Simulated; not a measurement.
**C2H6F2NSc (SMILES C[N](C)[Sc]([F])[F]): density, localisation and related maps**

```
atom    x (Å)    y (Å)    z (Å)
   C  -0.5877  -0.7415   1.0784
   N  -0.0061   0.0133  -0.0062
   C   1.2175  -0.5821  -0.4885
  Sc  -0.7891   1.6584  -0.7394
   F   0.1124   2.4874  -2.1354
   F  -2.3731   2.2637   0.0176
   H   0.0954  -0.8109   1.9380
   H  -0.8299  -1.7706   0.7743
   H  -1.5131  -0.2736   1.4284
   H   1.6411   0.0050  -1.3093
   H   1.0535  -1.6042  -0.8608
   H   1.9792  -0.6448   0.3028
```

Geometry: PBE0-D4/def2-TZVP.

These are results of RKS PBE0-D4/def2-TZVPP, not measurements.

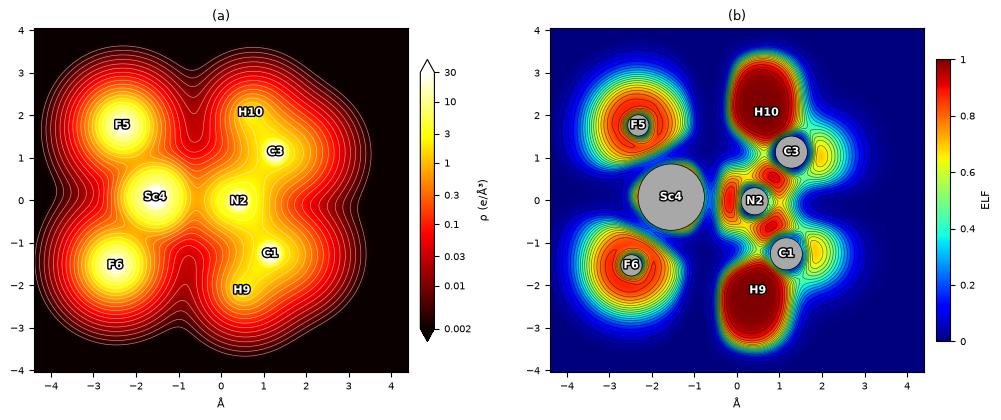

Figure 1. (a) total electron density; (b) electron localisation function on the plane of atoms N2, Sc4 and F5. Grey discs cover the atomic cores in the ELF map.

Read the bonding off the picture.

Answer. The plane passes through C, N, Sc, F and H nuclei.
C–N (1.44 Å): ρ at the midpoint is about 2 e/Å³; the ELF peaks at about 0.90 between the atoms, as expected for a shared electron pair.
Sc–F (1.86 Å): the density is about 0.84 e/Å³ at the midpoint; the ELF peaks at about 0.85 in the valence shell of F, 0.5 Å from its nucleus, and drops to about 0.20 between the two atoms.
Sc–N (1.96 Å): ρ at the midpoint is about 0.78 e/Å³; the ELF peaks at about 0.90 in the valence shell of N, 0.6 Å from its nucleus, and is about 0.25 at the midpoint.
C–H (1.09 Å): ρ at the midpoint is about 2 e/Å³; the ELF climbs to about 1 towards the hydrogen, as it does in any bond to H; an ordinary covalent bond to hydrogen.

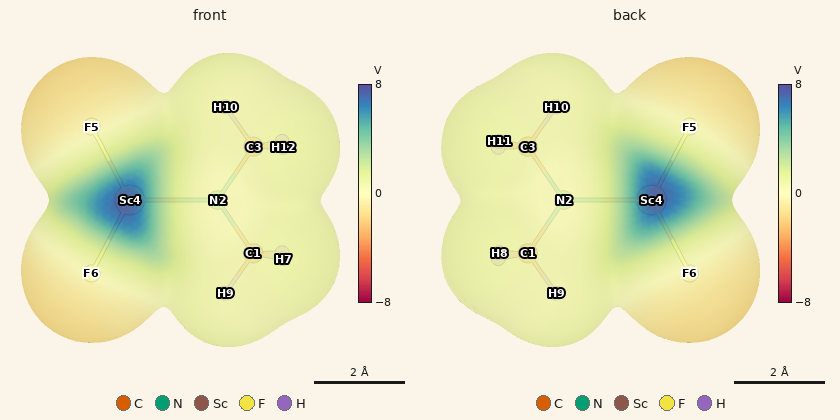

Figure 2. The molecular electrostatic potential painted on the density surface at 0.002 e/bohr³, seen from the front and from behind; red is negative and blue positive.

Where is the surface potential most negative and most positive?

Answer. The most negative region (about −1.5 V) lies over F5 and F6, the most positive (about +7.1 V) over Sc4.

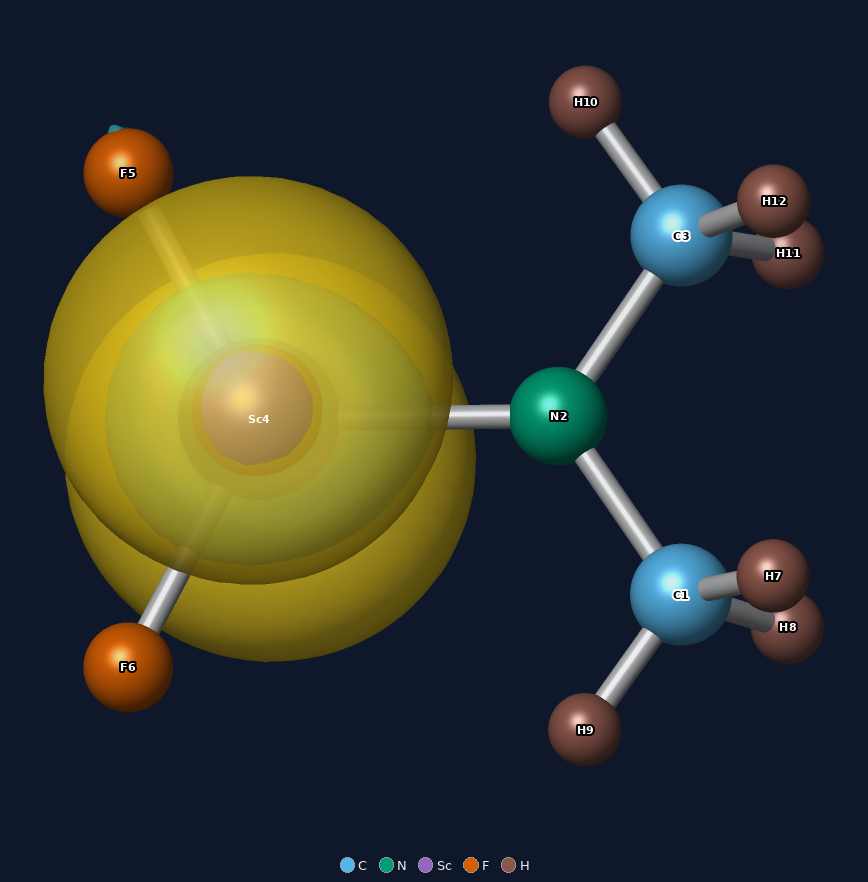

Figure 3. The LUMO at ±0.1 Å⁻³ᐟ² (yellow and cyan are the two phases), seen at an oblique angle.

Where does this orbital lie, and at what energy?

Answer. Its weight (Hirshfeld) is mainly on Sc4 (about 90 %). Its energy is −1.85 eV.

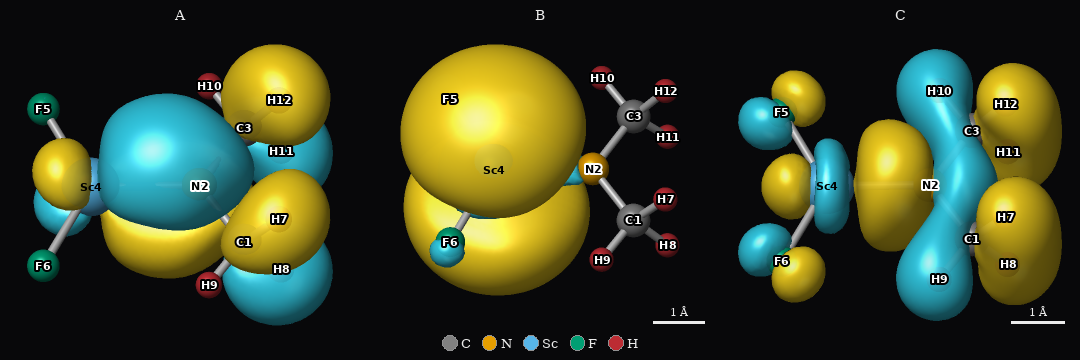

Figure 4. Three frontier orbitals at ±0.06 Å⁻³ᐟ² (yellow and cyan are the two phases), in no order.

Order the three orbitals by energy and name them.

Answer. C is the HOMO−1 (−8.88 eV). Its weight (Hirshfeld) is mainly on N2 (about 40 %), Sc4 (about 15 %), C1 (about 10 %) and C3 (about 10 %). A is the HOMO (−6.58 eV). It lies mainly on N2 (about 50 %), Sc4 (about 15 %), C1 (about 10 %) and C3 (about 10 %). B is the LUMO (−1.85 eV). It lies mainly on Sc4 (about 90 %).

What is the HOMO–LUMO gap?

Answer. 4.73 eV between the orbital energies.

Timing: the PBE0-D4/def2-TZVPP single point behind this (12 atoms in its input) took 4.4 s of wall time on 4 threads of Arm Neoverse V2. Launch command: `dft run in.yaml --threads 4 --pin off --events-out ev --progress --plain --max-ram 11315MiB`. The host was shared with other jobs. The program was a development build.
